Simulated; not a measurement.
CH8AlNS: several calculations on one system

### Relaxation

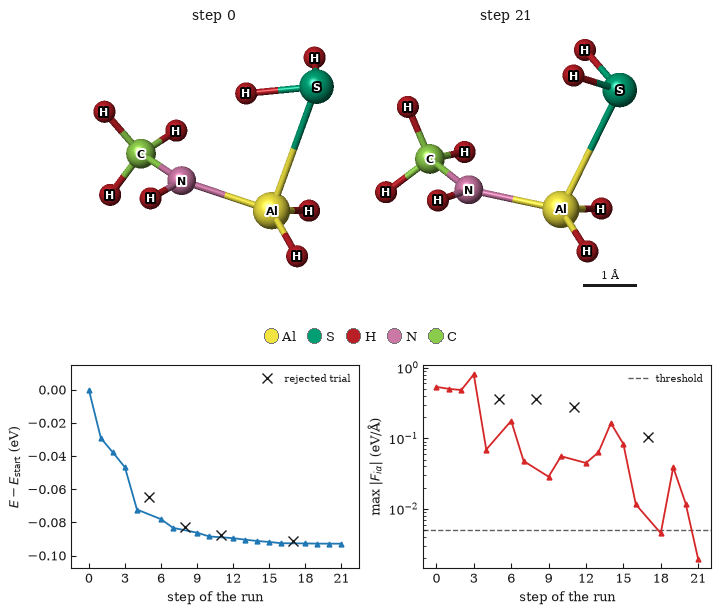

First and last geometry of a relaxation of CH$_{8}$AlNS (started from a transition state, displaced along its imaginary mode), with the history of the run. Style: ball-and-stick. Shown at a tilt.

Level of theory: RKS PBE0-D4/def2-TZVP.

The input:
```yaml
crystal:
  periodic: [false, false, false]
  atoms:
    - {symbol: Al, position_ang: [-0.964023, -1.092419, -0.022891]}
    - {symbol: S, position_ang: [0.727749, -1.436160, 2.006272]}
    - {symbol: H, position_ang: [-0.252860, -2.022252, -1.106268]}
    - {symbol: H, position_ang: [-2.289483, -1.488097, 0.768837]}
    - {symbol: H, position_ang: [0.559830, -0.157240, 1.634038]}
    - {symbol: N, position_ang: [-0.577816, 0.664635, -0.077565]}
    - {symbol: C, position_ang: [0.358522, 1.309933, -0.976145]}
    - {symbol: H, position_ang: [1.795551, -1.523287, 1.175441]}
    - {symbol: H, position_ang: [-1.255417, 1.314284, 0.288615]}
    - {symbol: H, position_ang: [0.878466, 2.153071, -0.497114]}
    - {symbol: H, position_ang: [-0.116560, 1.682530, -1.901222]}
    - {symbol: H, position_ang: [1.136042, 0.595003, -1.291897]}
basis:
  gaussian: {orbitals: def2-TZVP}
hamiltonian: {xc: pbe0, dispersion: d4}
relax: {f_tol: 0.005, max_steps: 200}
```

Command:
```bash
dft run in.yaml --threads 4 --pin off --events-out ev --progress --plain --max-ram 9574MiB
```

> What do the curves and the structures tell?

It converged. After 17 accepted moves (21 points after the start) the energy has fallen by 0.093 eV. The largest force component goes from 0.54 to 0.0019 eV/Å. The line search rejected the trial steps at points 5, 8, 11, 17 of the run, counted from 0. The forces were under the threshold at step 18 (counted from 0), but the run went on from there. The largest move after the best rigid fit is that of H5, 1.12 Å. Largest moves by element: H 1.12 Å, S 0.29 Å, N 0.25 Å, C 0.17 Å, Al 0.06 Å. Among the contacts that change: Al1–S2 2.664 → 2.636 Å, Al1–N6 1.800 → 1.787 Å, S2–H8 1.356 → 1.343 Å, C7–H12 1.102 → 1.094 Å. Among the angles between lasting bonds that change: Al1–S2–H5 65.6° → 96.1°, S2–Al1–N6 90.7° → 104.1°, S2–Al1–H3 99.1° → 92.0°. Among other motions, groups turn about Al1–S2 by about 35°.

| step | E − E(0), eV | largest force component, eV/Å | note |
| --- | --- | --- | --- |
| 0 | 0.0000 | 0.5354 |  |
| 1 | -0.0292 | 0.5019 |  |
| 2 | -0.0378 | 0.4832 |  |
| 3 | -0.0467 | 0.8052 |  |
| 4 | -0.0722 | 0.0693 |  |
| 5 | -0.0648 | 0.3638 | rejected |
| 6 | -0.0780 | 0.1769 |  |
| 7 | -0.0832 | 0.0477 |  |
| 8 | -0.0830 | 0.3626 | rejected |
| 9 | -0.0862 | 0.0286 |  |
| 10 | -0.0884 | 0.0558 |  |
| 11 | -0.0878 | 0.2758 | rejected |
| 12 | -0.0895 | 0.0448 |  |
| 13 | -0.0904 | 0.0633 |  |
| 14 | -0.0912 | 0.1640 |  |
| 15 | -0.0917 | 0.0831 |  |
| 16 | -0.0925 | 0.0116 |  |
| 17 | -0.0913 | 0.1045 | rejected |
| 18 | -0.0926 | 0.0045 |  |
| 19 | -0.0927 | 0.0389 |  |
| 20 | -0.0928 | 0.0119 |  |
| 21 | -0.0928 | 0.0019 |  |

### Relaxation

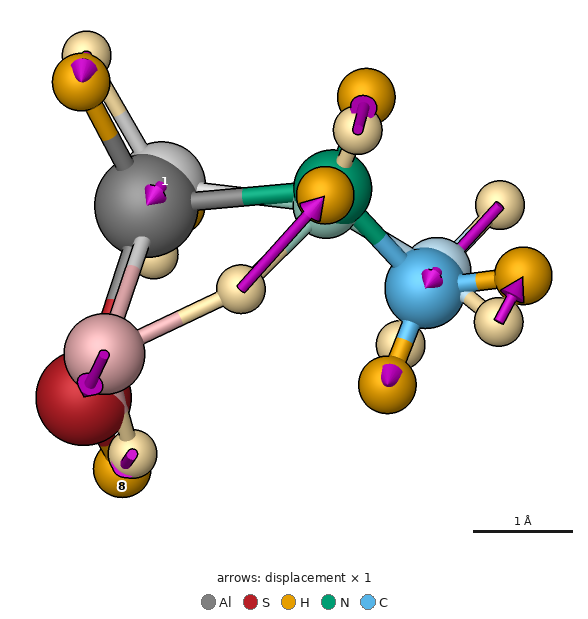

This is a relaxation of CH$_{8}$AlNS (started from a transition state, displaced along its imaginary mode). The starting structure is drawn faded, the final one solid; purple arrows show the displacements, at their true length. The two geometries are superimposed by the best rigid fit.

The picture is a ball-and-stick view, seen from a free direction.

Theory: RKS PBE0-D4/def2-TZVP.

The input:
```yaml
crystal:
  periodic: [false, false, false]
  atoms:
    - {symbol: Al, position_ang: [-0.897180, -1.211151, 0.069000]}
    - {symbol: S, position_ang: [0.705870, -1.222142, 1.941842]}
    - {symbol: H, position_ang: [-0.212843, -2.008326, -1.121908]}
    - {symbol: H, position_ang: [-2.326866, -1.522903, 0.684331]}
    - {symbol: H, position_ang: [0.265863, 0.031812, 1.146347]}
    - {symbol: N, position_ang: [-0.444973, 0.624514, 0.111564]}
    - {symbol: C, position_ang: [0.397416, 1.254785, -0.897901]}
    - {symbol: H, position_ang: [1.758315, -1.468546, 1.155711]}
    - {symbol: H, position_ang: [-1.154255, 1.272698, 0.439602]}
    - {symbol: H, position_ang: [0.999422, 2.068023, -0.480853]}
    - {symbol: H, position_ang: [-0.172015, 1.665964, -1.735309]}
    - {symbol: H, position_ang: [1.081246, 0.515272, -1.312326]}
basis:
  gaussian: {orbitals: def2-TZVP}
hamiltonian: {xc: pbe0, dispersion: d4}
relax: {f_tol: 0.005, max_steps: 200}
```

Run as
```bash
dft run in.yaml --threads 4 --pin off --events-out ev --progress --plain --max-ram 9574MiB
```

### Which element moves most?

Hydrogen: up to 1.35 Å, against 0.78 Å for sulfur.

### What did the optimiser do to the structure, and how much energy did it gain?

The largest move after the best rigid fit is that of H5, 1.35 Å. Largest moves by element: H 1.35 Å, S 0.78 Å, Al 0.32 Å, C 0.29 Å, N 0.19 Å. Among the contacts that change: S2–H5 1.549 → 3.329 Å, H5–N6 1.388 → 1.016 Å, Al1–S2 2.465 → 2.239 Å, Al1–N6 1.891 → 2.042 Å. Bonds break, among them: S2–H5 (1.55 → 3.33 Å). Among the angles between lasting bonds that change: S2–Al1–N6 80.3° → 101.5°, H4–Al1–N6 113.4° → 99.2°, H3–Al1–N6 113.6° → 100.2°. Over 27 accepted moves (28 points after the start) the energy falls by 1.284 eV. Largest force component: 1.2 eV/Å at the start, 0.0041 eV/Å at the end. The line search rejected the trial step at point 19 of the run, counted from 0.

### Reaction

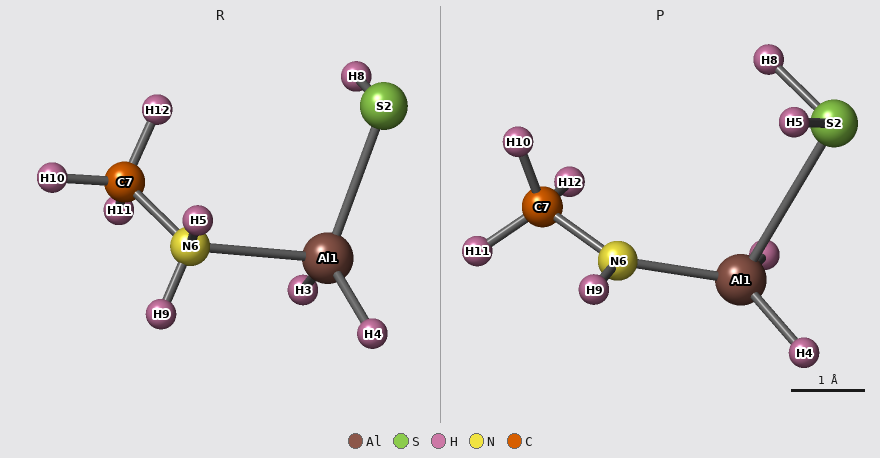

Reactant (R) and product (P) of one elementary step of CH$_{8}$AlNS. The picture is a ball-and-stick view, seen face on.

Stationary points at PBE0-D4/def2-TZVP, single-point energies with CCSD(T)/CBS, SPW92 (LDA), B97M-V (def2-TZVPP where no basis is named). The energies are electronic, without zero-point or thermal terms, and both ends are the minima reached downhill from the saddle, with any fragments still in contact. CCSD(T)/CBS stands for a frozen-core estimate: MP2 correlation extrapolated from def2-TZVPP and def2-QZVPP, CCSD(T) minus MP2 from the smaller set.

R:
```xyz
12

Al   -0.7218   -1.2904    0.3200
S     1.1250   -1.7543    1.4975
H    -0.6899   -1.7066   -1.2217
H    -2.0613   -1.3899    1.1828
H    -0.5313    1.1058    1.0956
N    -0.5949    0.7409    0.1490
C     0.5452    1.2181   -0.6500
H     1.8889   -1.9701    0.4145
H    -1.4688    1.0896   -0.2351
H     0.5767    2.3075   -0.7112
H     0.4702    0.7975   -1.6524
H     1.4620    0.8518   -0.1889
```

P:
```xyz
12

Al   -0.9290   -1.0456   -0.0572
S     0.7603   -1.6839    1.8629
H    -0.2103   -2.0242   -1.0897
H    -2.2151   -1.4452    0.7926
H     0.4896   -0.6281    2.6481
N    -0.6618    0.7033   -0.3100
C     0.3350    1.3319   -1.1438
H     1.8186   -1.0749    1.3030
H    -1.2487    1.3781    0.1561
H     1.0671    1.9233   -0.5747
H    -0.1022    1.9984   -1.8984
H     0.8964    0.5671   -1.6889
```

### Predict the saddle point between them and the barrier.

From R over the saddle to P, a bond forms: S2–H5 (3.33 → 1.43 → 1.34 Å). A bond breaks: H5–N6 (1.02 → 1.80 → 3.44 Å). Bonds that stay but change much: Al1–S2 (2.24 → 2.56 → 2.64 Å), Al1–N6 (2.04 → 1.84 → 1.79 Å). The saddle has one imaginary mode, 272i cm⁻¹. With CCSD(T)/CBS the barrier is 145.9 kJ/mol from R and 18.6 kJ/mol from P, and P lies 127.3 kJ/mol above R.

```tsv
level	barrier from R (kJ/mol)	barrier from P (kJ/mol)	P less R (kJ/mol)
CCSD(T)/CBS	145.9	18.6	127.3
SPW92 (LDA)	113.9	−8.8	122.7
B97M-V	141.8	16.6	125.3
```

Against CCSD(T)/CBS, B97M-V comes closest on the barrier from R (−4.1 kJ/mol) and SPW92 (LDA) misses most (−32.1 kJ/mol).

Saddle geometry:

```xyz
12

Al   -0.9306   -1.1518    0.0231
S     0.7168   -1.3292    1.9741
H    -0.2329   -2.0153   -1.1141
H    -2.3082   -1.5055    0.7266
H     0.4128   -0.0627    1.3902
N    -0.5114    0.6446    0.0170
C     0.3780    1.2824   -0.9370
H     1.7769   -1.4959    1.1656
H    -1.2048    1.2935    0.3641
H     0.9389    2.1105   -0.4890
H    -0.1443    1.6742   -1.8183
H     1.1086    0.5551   -1.3021
```

The saddle point in the same view, with dashed sticks for the bonds that form or break:

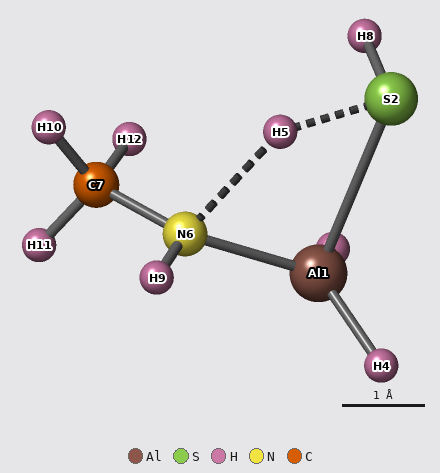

Run times: 11 of the runs behind this (inputs of 12 atoms) needed 1.2 s to 2.4 min of wall time each (median 9.5 s), on 4 threads of Arm Neoverse V1. Among them: B97M-V/def2-TZVPP (3 runs), 9.5 s each; PBE0-D4/def2-TZVP (2 runs), 63 to 84 s each; PBE0-D4/def2-TZVP vibrational analysis (3 runs), 2.2 to 2.4 min each. The times give a sense of scale, and aren't a controlled comparison. The hosts were shared with other jobs. The program was a development build.
